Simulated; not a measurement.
# Scatterers in a linear Si chain

Aim: how strongly do single defects scatter electrons in this chain?

Program: an electronic-structure code. Level of theory: DFT PBE, plane waves, PAW; relaxation of a chain's period, in the first sound run; inputs show where later runs differ. Results are calculated unless marked as measured.

### 1. The structure

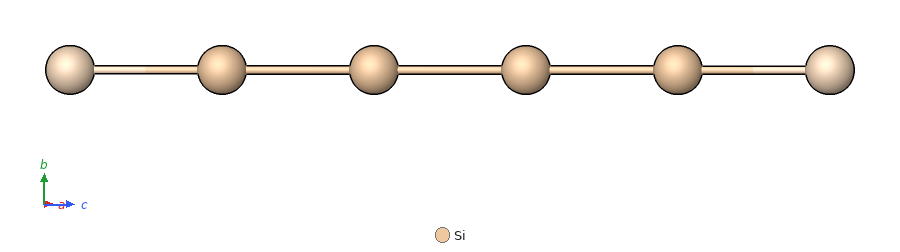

The starting structure, seen from the side, with the c axis across the page (silicon light orange). 1×1×3 cells are drawn. Some periodic images of atoms are drawn too.

The cell holds 1 atom: 1 Si. Its edges and angles: a = 7.500 Å, b = 7.500 Å, c = 2.065 Å, α = 90.0°, β = 90.0°, γ = 90.0°. Vacuum lies along a and b. The structure's axis is c.

### 2. The relaxed wire

Band widths follow the bond lengths, so the chain is relaxed first. The atoms and the third cell vector are free; the box across stays fixed as vacuum. Moments are seeded so that a magnetic state can form if it lies lower. A Fermi-Dirac smearing is set since the result may be a metal. The pressure printed is a third of the stress's trace over the whole box, vacuum included; only the stress along the axis is relaxed.

Contents of input.yaml:

```yaml
crystal:
  lattice:
    - [7.5, 0.0, 0.0]
    - [0.0, 7.5, 0.0]
    - [0.0, 0.0, 2.0646]
  atoms:
    - { symbol: Si, position: [0.5, 0.5, 0.0], spin: 0.3 }
magnetization:
  spin_polarized: true
kpoints:
  mp_grid: { grid: [1, 1, 39] }
scf:
  occupations: { method: fermi_dirac, width: 0.05 }
hamiltonian:
  xc: pbe
relax:
  cell: { fix: [a, b, alpha, beta, gamma] }
  max_steps: 60
```

Command:

```sh
dft run input.yaml --threads 4 --pin off --max-ram 8192MiB --backend cpu --events-out ev --progress --plain --runs-dir out
```

Numbers of over 12 decimals in the logs are rounded to 6 here.

Log:

```text
Engine: dft, x86_64-unknown-linux-gnu
Pseudopotentials: kind: paw
Pseudopotential: Si, paw, valence charge 4, recommended cutoff 420 eV (normal), Si.paw
Functional definition: PBE
  parameter kappa = 0.804
  parameter beta = 0.066725
  exchange = pbe_x(kappa = kappa, mu = beta*pi^2/3)
  correlation = pbe_c(beta = beta)
Crystal: 1 atoms, lattice volume = 116.134 Å³
Basis set: ecut = 420 eV, 2279 PW (Γ), exchange–correlation on 108×108×30 points (8 copies of the dense FFT grid, shifted against one another)
Bands: 7, of which v1, the nominal top of the filled ones, is band 2 counted from 1 (1 counted from 0)
Symmetry: 16 space group operations
Space group: P4/mmm (ITA 123), of the structure as read, at distance tolerance 4.9e-5 Å
Magnetic group: BNS 123.339 (UNI 999), of the structure as read, at distance tolerance 4.9e-5 Å
k-points: 20 of 39
Non-local potential: Si, projectors of the file, l = 0: 2, l = 1: 2, l = 2: 2
PAW form: soft (Blöchl's): semilocal exchange-correlation on the pseudo side does not see the compensation charge
PAW one-centre angular grid: Si, 110 points (default); XC on 64 Gauss nodes
Initial density: superposition of atomic densities (neutral atoms: chi_scale 0, normalization atom)
Starting moments: Σ|m| = 0.3 μB on 1 of 1 site
Initial wavefunctions: pseudopotential atomic-orbital guess
Functional: x = pbe(κ = 0.804, μ = 0.219515), c = pbe(β = 0.066725)
SCF iter   1: F=—  HF=-633.886544 eV  |F-HF|=—  |Δ(HF+E_count)|=         —  Δρ=1.07e-2 (↑8.50e-3 ↓1.07e-2)  dr2=5.34e-1  dr2_m=4.83e-3  M=0.115 μB ∫|m|=0.115 μB  β_m=0.30  ethr=3.10e-3  ⟨swp⟩=6.5  Hψ=3094  notcnv=0
preconditioner: auto → none  [insulator: Δε(μ)=0.275 eV  Ē_g=9.166 eV  σ=0.050 eV  W_gap=0.52  n_scr=8 (ndim 8)  ℏωp=6.0 eV  f_vac=0.507  D(μ)=1.18/eV (n_scr^D=8)  ε∞_Penn≈1.4]
SCF iter   2: F=—  HF=-633.745337 eV  |F-HF|=—  |Δ(HF+E_count)|=   1.41e-1  Δρ=6.87e-3 (↑5.37e-3 ↓6.87e-3)  dr2=1.79e-1  dr2_m=3.71e-3  M=0.081 μB ∫|m|=0.082 μB  β_m=0.30  ethr=3.10e-3  ⟨swp⟩=1.9  Hψ=687  notcnv=0  defer=5
preconditioner: auto → LDOS  [metal: Δε(μ)=0.089 eV  Ē_g=9.060 eV  σ=0.050 eV  W_gap=0.42  n_scr=8 (ndim 8)  ℏωp=6.1 eV  f_vac=0.533  D(μ)=0.95/eV (n_scr^D=8)]
spin=Collinear: LDOS preconditioning applied to the charge; magnetization (m = ρ↑ − ρ↓) channel mixes plain (no charge-response kernel on spin).
SCF iter   3: F=—  HF=-633.689254 eV  |F-HF|=—  |Δ(HF+E_count)|=   5.61e-2  Δρ=2.32e-3 (↑2.32e-3 ↓1.65e-3)  dr2=1.25e-2  dr2_m=2.36e-3  M=0.063 μB ∫|m|=0.064 μB  β_m=0.30  ethr=3.10e-3  ⟨swp⟩=2.4  Hψ=520  notcnv=0  defer=5
SCF iter   4: F=—  HF=-633.689111 eV  |F-HF|=—  |Δ(HF+E_count)|=   1.43e-4  Δρ=1.79e-3 (↑1.27e-3 ↓1.79e-3)  dr2=5.47e-3  dr2_m=1.37e-3  M=0.054 μB ∫|m|=0.054 μB  β_m=0.30  ethr=3.11e-4  ⟨swp⟩=2.4  Hψ=553  notcnv=0  defer=20
SCF iter   5: F=—  HF=-633.688566 eV  |F-HF|=—  |Δ(HF+E_count)|=   5.45e-4  Δρ=9.28e-4 (↑9.28e-4 ↓8.55e-4)  dr2=9.54e-5  dr2_m=8.05e-4  M=0.047 μB ∫|m|=0.047 μB  β_m=0.30  ethr=1.37e-4  ⟨swp⟩=2.8  Hψ=462  notcnv=0  defer=20
SCF iter   6: F=—  HF=-633.689601 eV  |F-HF|=—  |Δ(HF+E_count)|=   1.04e-3  Δρ=6.75e-4 (↑6.75e-4 ↓6.72e-4)  dr2=4.70e-6  dr2_m=4.81e-4  M=0.041 μB ∫|m|=0.042 μB  β_m=0.30  ethr=2.38e-6  ⟨swp⟩=2.2  Hψ=480  notcnv=0  defer=20
SCF iter   7: F=—  HF=-633.690054 eV  |F-HF|=—  |Δ(HF+E_count)|=   4.53e-4  Δρ=5.28e-4 (↑5.27e-4 ↓5.28e-4)  dr2=8.92e-8  dr2_m=2.96e-4  M=0.036 μB ∫|m|=0.037 μB  β_m=0.30  ethr=1.17e-7  ⟨swp⟩=2.1  Hψ=480  notcnv=0  defer=20
Mixer restart at iter 7: flushing history
spin-set hold released at iteration 7 (site moments contracting): the magnetisation degrees of freedom join the quasi-Newton model from the next iteration; the mixer history was flushed
SCF iter   8: F=—  HF=-633.690333 eV  |F-HF|=—  |Δ(HF+E_count)|=   2.79e-4  Δρ=4.21e-4 (↑4.21e-4 ↓4.20e-4)  dr2=7.19e-8  dr2_m=1.88e-4  M=0.032 μB ∫|m|=0.033 μB  β_m=0.56  ethr=2.23e-9  ⟨swp⟩=3.2  Hψ=421  notcnv=0  defer=20
SCF iter   9: F=—  HF=-633.690861 eV  |F-HF|=—  |Δ(HF+E_count)|=   5.29e-4  Δρ=1.33e-4 (↑1.33e-4 ↓1.30e-4)  dr2=1.32e-8  dr2_m=1.83e-5  M=0.016 μB ∫|m|=0.017 μB  β_m=0.82  ethr=1.80e-9  ⟨swp⟩=4.1  Hψ=516  notcnv=0  defer=20
SCF iter  10: F=—  HF=-633.690989 eV  |F-HF|=—  |Δ(HF+E_count)|=   1.28e-4  Δρ=4.01e-5 (↑3.90e-5 ↓4.01e-5)  dr2=2.05e-9  dr2_m=1.66e-6  M=0.004 μB ∫|m|=0.005 μB  β_m=0.91  ethr=3.30e-10  ⟨swp⟩=4.7  Hψ=572  notcnv=0  defer=20
SCF iter  11: F=—  HF=-633.691000 eV  |F-HF|=—  |Δ(HF+E_count)|=   1.07e-5  Δρ=2.74e-6 (↑2.74e-6 ↓2.17e-6)  dr2=1.00e-9  dr2_m=6.13e-9  M=-0.000 μB ∫|m|=0.000 μB  β_m=0.96  ethr=5.12e-11  ⟨swp⟩=6.0  Hψ=804  notcnv=0
SCF iter  12: F=—  HF=-633.691000 eV  |F-HF|=—  |Δ(HF+E_count)|=   2.97e-8  Δρ=2.17e-7 (↑2.17e-7 ↓1.81e-7)  dr2=1.24e-10  dr2_m=3.00e-11  M=0.000 μB ∫|m|=0.000 μB  β_m=0.98  ethr=2.50e-11  ⟨swp⟩=4.0  Hψ=642  notcnv=0
SCF iter  13: F=-633.691000 eV  HF=-633.691000 eV  |F-HF|=5.80e-12  |Δ(HF+E_count)|=  2.00e-10  Δρ=7.73e-8 (↑3.95e-8 ↓7.73e-8)  dr2=6.82e-12  dr2_m=1.70e-12  M=0.000 μB ∫|m|=0.000 μB  ethr=3.10e-12  ⟨swp⟩=2.8  Hψ=539  notcnv=0
WARN: the starting moments were not kept: the SCF closed with an absolute magnetisation of 5.4e-6 μB, where they sum to 0.3 μB in size (1 site). That is at most 0.1 of that sum. Measured as dr2_m measures the in/out step, that magnetisation stands 6.7e-12 eV from none, at or under the dr2_threshold of 1.0e-7 eV: it is no larger than a step whose dr2_m would equal this threshold. The system may hold no moment; this SC [...]
SCF 1 converged in 13 iterations: F = -633.691000 eV  dr2 = 6.82e-12
  greatest PAW one-centre occupation: 0.643 electrons in one spin orbital (limit 2), on the Si atom at site 0 (counted from 0), in its partial waves of l = 0
relax step   1: F+E_penalty+E_count = -633.69099989 eV  Δ(F+E_penalty+E_count) = +0.000e0 eV  max|allowed force component| = 0.000e0 eV/Å  Δτ_max = 0.0000 Å  P = +1.099 GPa  Ω = 116.134 Å³  fix = [a, b, alpha, beta, gamma]  reactions: a +0.158, b +0.158 GPa  (13 SCF iters, dr2 threshold 1.00e-7 eV, accepted)
Crystal: 1 atoms, lattice volume = 118.536 Å³
Basis set: ecut = 420 eV, 2335 PW (Γ), exchange–correlation on 108×108×30 points (8 copies of the dense FFT grid, shifted against one another)
Initial density: handed on by an earlier stage of this run
Starting moments: Σ|m| = 0.3 μB on 1 of 1 site; this step starts from the density that it was given
Initial wavefunctions: those handed on with the density
iter 1 solved again at ethr=1.31e-4 eV; its pass at ethr=3.10e-3 eV (dr2=5.25e-3 eV) is discarded
[...]
iter 7 did not close the SCF: its close was put off for a magnetic moment that had not settled (scf_convergence_deferred on its scf_iter line)
SCF iter   7: F=-633.775329 eV  HF=-633.775329 eV  |F-HF|=2.92e-10  |Δ(HF+E_count)|=   8.21e-9  Δρ=3.97e-7 (↑3.97e-7 ↓3.46e-7)  dr2=6.32e-11  dr2_m=1.41e-10  M=-0.000 μB ∫|m|=0.000 μB  β_m=0.98  ethr=1.09e-11  ⟨swp⟩=1.1  Hψ=827  notcnv=0
SCF iter   8: F=-633.775329 eV  HF=-633.775329 eV  |F-HF|=2.50e-12  |Δ(HF+E_count)|=  6.02e-10  Δρ=4.83e-8 (↑4.83e-8 ↓3.04e-8)  dr2=1.14e-11  dr2_m=6.69e-13  M=-0.000 μB ∫|m|=0.000 μB  ethr=1.58e-12  ⟨swp⟩=1.0  Hψ=818  notcnv=0
the starting moments were not kept: the SCF closed with an absolute magnetisation of 2.0e-6 μB, where they sum to 0.3 μB in size (1 site). That is at most 0.1 of that sum. Measured as dr2_m measures the in/out step, that magnetisation stands 7.8e-13 eV from none, at or under the dr2_threshold of 1.0e-7 eV: it is no larger than a step whose dr2_m would equal this threshold.
SCF 3 converged in 8 iterations: F = -633.775329 eV  dr2 = 1.14e-11
  greatest PAW one-centre occupation: 0.684 electrons in one spin orbital (limit 2), on the Si atom at site 0 (counted from 0), in its partial waves of l = 0
relax step   3: F+E_penalty+E_count = -633.77532900 eV  Δ(F+E_penalty+E_count) = -4.568e-2 eV  max|allowed force component| = 0.000e0 eV/Å  Δτ_max = 0.0000 Å  P = +0.150 GPa  Ω = 124.198 Å³  energy of the carried Pulay correction = -1.596e-4 eV  fix = [a, b, alpha, beta, gamma]  reactions: a +0.154, b +0.154 GPa  (8 SCF iters, dr2 threshold 1.00e-7 eV, accepted)
[...]
relax step   4: F+E_penalty+E_count = -633.77558723 eV  Δ(F+E_penalty+E_count) = -2.582e-4 eV  max|allowed force component| = 0.000e0 eV/Å  Δτ_max = 0.0000 Å  P = +0.130 GPa  Ω = 124.579 Å³  energy of the carried Pulay correction = -1.667e-4 eV  fix = [a, b, alpha, beta, gamma]  reactions: a +0.153, b +0.153 GPa  (7 SCF iters, dr2 threshold 5.10e-8 eV, accepted)
[...]
relax step   5: F+E_penalty+E_count = -633.77573762 eV  Δ(F+E_penalty+E_count) = -1.504e-4 eV  max|allowed force component| = 0.000e0 eV/Å  Δτ_max = 0.0000 Å  P = +0.104 GPa  Ω = 125.120 Å³  energy of the carried Pulay correction = -1.769e-4 eV  fix = [a, b, alpha, beta, gamma]  reactions: a +0.153, b +0.153 GPa  (7 SCF iters, dr2 threshold 1.76e-8 eV, accepted)
Initial wavefunctions: pseudopotential atomic-orbital guess (no wavefunctions were taken with the density)
iter 1 solved again at ethr=2.04e-6 eV; its pass at ethr=3.10e-3 eV (dr2=8.18e-5 eV) is discarded
SCF iter   1: F=—  HF=-633.776313 eV  |F-HF|=—  |Δ(HF+E_count)|=         —  Δρ=2.56e-5 (↑2.56e-5 ↓2.56e-5)  dr2=3.01e-7  dr2_m=1.62e-12  M=-0.000 μB ∫|m|=0.000 μB  β_m=0.30  ethr=2.04e-6  ⟨swp⟩=2.8  Hψ=3802  notcnv=0
eigensolver tolerance schedule: the retry pair's looser diagonalisation over-reported the residual by 270.47 of it (diagonalisation noise at 0.22 of the residual, at the tolerance the schedule requests for it); recorded, not acted on — ethr = c·dr2/N_el stays at c = 1.0e-1
preconditioner: auto → none  [insulator: Δε(μ)=0.309 eV  Ē_g=9.466 eV  σ=0.050 eV  W_gap=0.82  n_scr=8 (ndim 8)  ℏωp=6.6 eV  f_vac=0.560  D(μ)=0.92/eV (n_scr^D=4)  ε∞_Penn≈1.5]
SCF iter   2: F=—  HF=-633.776314 eV  |F-HF|=—  |Δ(HF+E_count)|=   4.19e-7  Δρ=1.81e-5 (↑1.81e-5 ↓1.81e-5)  dr2=1.47e-7  dr2_m=1.09e-12  M=-0.000 μB ∫|m|=0.000 μB  β_m=0.64  ethr=7.53e-9  ⟨swp⟩=2.2  Hψ=356  notcnv=0
SCF iter   3: F=—  HF=-633.776316 eV  |F-HF|=—  |Δ(HF+E_count)|=   2.14e-6  Δρ=7.77e-7 (↑7.77e-7 ↓7.74e-7)  dr2=1.92e-9  dr2_m=1.99e-13  M=-0.000 μB ∫|m|=0.000 μB  β_m=0.63  ethr=3.67e-9  ⟨swp⟩=2.0  Hψ=362  notcnv=0
SCF iter   4: F=—  HF=-633.776316 eV  |F-HF|=—  |Δ(HF+E_count)|=  4.54e-10  Δρ=3.14e-7 (↑3.14e-7 ↓3.10e-7)  dr2=2.66e-10  dr2_m=1.09e-13  M=-0.000 μB ∫|m|=0.000 μB  β_m=0.79  ethr=4.81e-11  ⟨swp⟩=1.2  Hψ=289  notcnv=0
SCF iter   5: F=—  HF=-633.776317 eV  |F-HF|=—  |Δ(HF+E_count)|=   1.09e-6  Δρ=6.69e-8 (↑6.69e-8 ↓6.52e-8)  dr2=1.57e-11  dr2_m=3.32e-14  M=-0.000 μB ∫|m|=0.000 μB  β_m=0.90  ethr=6.65e-12  ⟨swp⟩=3.0  Hψ=424  notcnv=0
SCF iter   6: F=-633.776317 eV  HF=-633.776317 eV  |F-HF|=1.14e-13  |Δ(HF+E_count)|=  6.82e-12  Δρ=5.11e-9 (↑5.11e-9 ↓4.57e-9)  dr2=1.78e-13  dr2_m=7.62e-15  M=-0.000 μB ∫|m|=0.000 μB  ethr=1.00e-12  ⟨swp⟩=5.2  Hψ=752  notcnv=0
the starting moments were not kept: the SCF closed with an absolute magnetisation of 2.3e-7 μB, where they sum to 0.3 μB in size (1 site). That is at most 0.1 of that sum. Measured as dr2_m measures the in/out step, that magnetisation stands 8.0e-15 eV from none, at or under the dr2_threshold of 1.0e-11 eV: it is no larger than a step whose dr2_m would equal this threshold.
SCF 6 converged in 6 iterations: F = -633.776317 eV  dr2 = 1.78e-13
relax step   6: F+E_penalty+E_count = -633.77631683 eV  Δ(F+E_penalty+E_count) = -5.792e-4 eV  max|allowed force component| = 0.000e0 eV/Å  Δτ_max = 0.0000 Å  P = +0.111 GPa  Ω = 125.120 Å³  fix = [a, b, alpha, beta, gamma]  reactions: a +0.155, b +0.155 GPa  stress off target by 2.31e-2 GPa on what of the cell is left free  SCF on the basis re-selected at this cell (its energy is not comparable with the rows above)  (6 SCF iters)
basis re-selected at this cell: Δ(F+E_penalty+E_count) = -5.792e-4 eV, ΔP = +0.007 GPa vs the last step (what re-selecting the basis moved, of the pressure what is left beyond the Pulay correction that the steps carried, after the strain that the cell walked since its last selection, with what the two solves' SCF thresholds leave and, on support functions, any second-order correction that the steps lacked; it is no measure of the basis error at this ecutwfc). This SCF's stress stands 2.31e-2 GPa from its target on what of the cell is left free (relax.cell.stress_tol is 5.00e-2 GPa) and its largest allowed force component is 0.00e0 eV/Å (relax.f_tol is 1.00e-2 eV/Å): [rest of the remark cut]
SCF converged after 6 iterations
Magnetization: -0.0000 μB (2.0000 up, 2.0000 down)
Absolute magnetization: 0.0000 μB (∫|ρ↑−ρ↓|, with the PAW one-centre terms)
Spin contamination: 0.0000 ħ² per cell (⟨S²⟩ above its minimum at these occupations)
Per-site moments (μB) at R_I (Å): [(-8.279020251502473e-8, 0.917548)]
Free energy (F): -633.776317 eV
Harris-Foulkes:  -633.776317 eV  (|F-HF|=1.14e-13)
Internal energy: -633.768600 eV  (E = F + TS)
E sigma→0 (E₀):  -633.772459 eV
Entropy (-TS):   -0.007717 eV (-7.717 meV/atom)
Fermi energy:    -3.326362 eV
--- Per-component energies (eV) ---
  E_band       = -28.935989
  E_kinetic    = 36.992316
  E_local      = -173.382683  (includes V_loc(G=0)·N_el)
  E_nonlocal   = 26.483752
  E_hartree    = 63.330067
  E_xc         = -53.035430
  E_vxc        = -43.686288  (∫ρ·V_xc dr)
  E_paw        = -512.298620  (= ΣΔE_a)
  E_vpaw       = -2.003223  (= ΣTr[D̂ρ^β])
  E_aug_tail   = 0.000007  (compensation charges beyond the density's cutoff)
  E_ewald      = -21.858010
  E_smearing   = -0.007717  (= −TS)
  E_closure    = -0.000000  (closes the sum)
  Σ components = -633.776317   (vs F -633.776317, Δ=0.00e0)
--- Forces (eV/Å), atoms counted from 1 ---
  atom   1  Si     0.00000000    -0.00000000     0.00000000
  max |Σ_I F_I| component: 1.97e-31 eV/Å
--- Stress (GPa, compression-positive) ---
        0.154961       0.000000       0.000000
        0.000000       0.154961       0.000000
        0.000000       0.000000       0.023113
  P = ⅓ Tr σ = 0.1110 GPa (1.110 kbar)
--- Relaxed structure (5 steps of the walk, 5 accepted, 1 SCFs on fresh bases) ---
  F+E_penalty+E_count = -633.77631683 eV   max|allowed force component| = 0.000e0 eV/Å   (the final SCF, on the basis selected at the relaxed cell)
  cell:  # Å, volume = 125.1201 Å³
    - [7.5, 0.0, 0.0]
    - [0.0, 7.5, 0.0]
    - [0.0, 0.0, 2.224358]
  atoms:
    - { symbol: Si, position: [0.5, 0.5, 0.0] }
```

Elapsed: 3.5 s, on 4 threads of Intel Xeon Platinum 8375C at 2.90GHz (Ice Lake), shared host; peak memory 0.41 GiB; 12 s of CPU time.

Relaxation path:

| step | energy less that of the first step (eV) | largest force component (eV/Å) | pressure (GPa) | volume (Å³) |
| --- | --- | --- | --- | --- |
| 1 | 0.0000 | 0.0000 | 1.10 | 116.13 |
| 2 | -0.0386 | 0.0000 | 0.86 | 118.54 |
| 3 | -0.0843 | 0.0000 | 0.15 | 124.20 |
| 4 | -0.0846 | 0.0000 | 0.13 | 124.58 |
| 5 | -0.0847 | 0.0000 | 0.10 | 125.12 |
| 6* | -0.0853 | 0.0000 | 0.11 | 125.12 |

Relaxation steps marked * repeat the geometry before them on a plane-wave basis chosen anew for their cell, so energy and pressure can jump there.

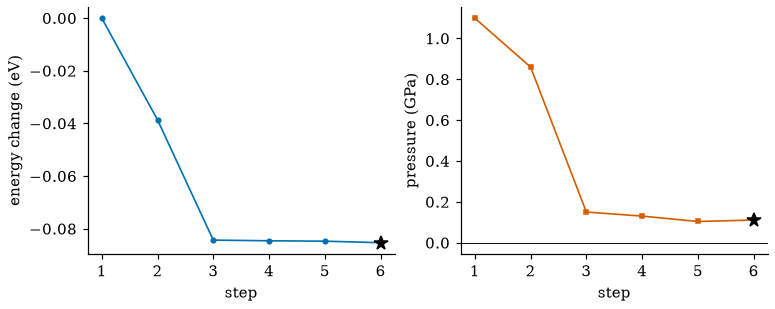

Energy and pressure along the relaxation. Stars mark steps on a basis chosen anew.

| cell as run | before | after | change |
| --- | --- | --- | --- |
| c (Å) | 2.065 | 2.224 | +7.7 % |

The relaxed structure:

```cif
data_structure
_symmetry_space_group_name_H-M 'P 1'
_symmetry_Int_Tables_number 1
_cell_length_a 7.5000
_cell_length_b 7.5000
_cell_length_c 2.2244
_cell_angle_alpha 90.000
_cell_angle_beta 90.000
_cell_angle_gamma 90.000
_cell_volume 125.12
loop_
_atom_site_label
_atom_site_type_symbol
_atom_site_fract_x
_atom_site_fract_y
_atom_site_fract_z
_atom_site_occupancy
Si1 Si 0.50000 0.50000 0.00000 1
```

Numbers from this step:

```
energy at zero smearing    : -633.7725 eV
cell length along the wire : 2.224 Å
```

The cell's length comes to 2.224 Å with no moment.

(Continued in part 2 of 4.)

[Logs are printed without paths, hosts, clocks, repeated set-up lines and the standing remarks that a program may print on its own settings, such as how far it seeks lower states.]

[Hosts, paths, dates, database ids (printed as entryN), source tags and the programs' standing remarks are cut or masked in the printed files.]
